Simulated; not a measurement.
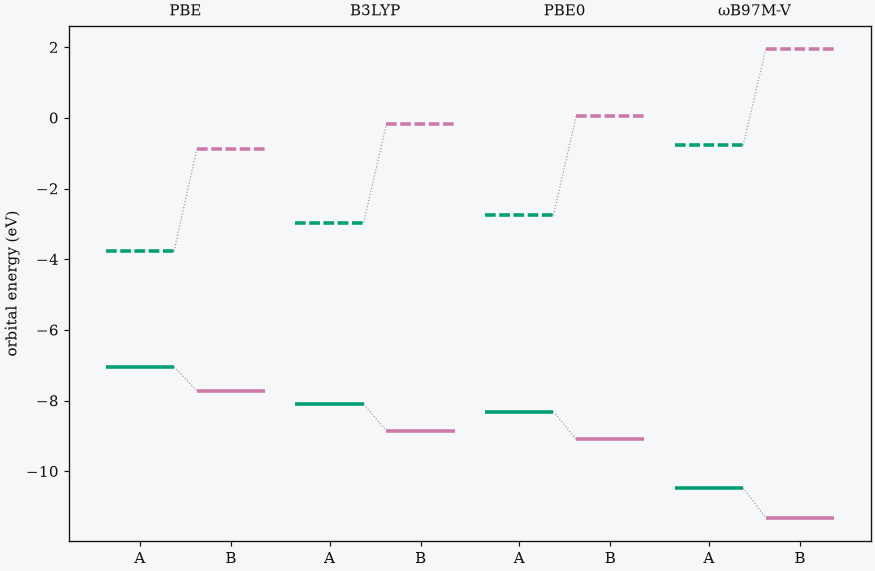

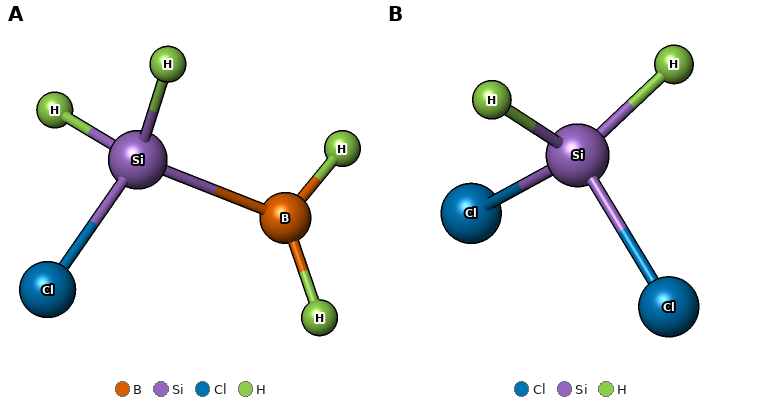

One change: A, BSiH₄Cl (SMILES B[SiH2]Cl), becomes B, SiH₂Cl₂ (SMILES Cl[SiH2]Cl). BH₂ on Si is replaced by Cl. HOMO (solid) and LUMO (dashed) computed in def2-TZVPP at PBE0-D4/def2-TZVP geometries, both minima by their frequencies, gas phase. Empty levels above zero depend strongly on the basis.

Question: What does the change do to HOMO and LUMO?

Answer: PBE: the HOMO falls by 0.68 eV, the LUMO rises by 2.88 eV, and the separation goes from 3.27 to 6.83 eV. B3LYP: the HOMO falls by 0.76 eV, the LUMO rises by 2.79 eV, and the separation goes from 5.13 to 8.69 eV. PBE0: the HOMO falls by 0.79 eV, the LUMO rises by 2.81 eV, and the separation goes from 5.55 to 9.15 eV. ωB97M-V: the HOMO falls by 0.85 eV, the LUMO rises by 2.72 eV, and the separation goes from 9.69 to 13.26 eV.

Question: Do the functionals agree on the effect?

Answer: They agree on the direction for both levels; the HOMO shift lies between −0.85 and −0.68 eV and the LUMO shift between 2.72 and 2.88 eV, while the separations themselves differ by up to 6.4 eV between functionals.
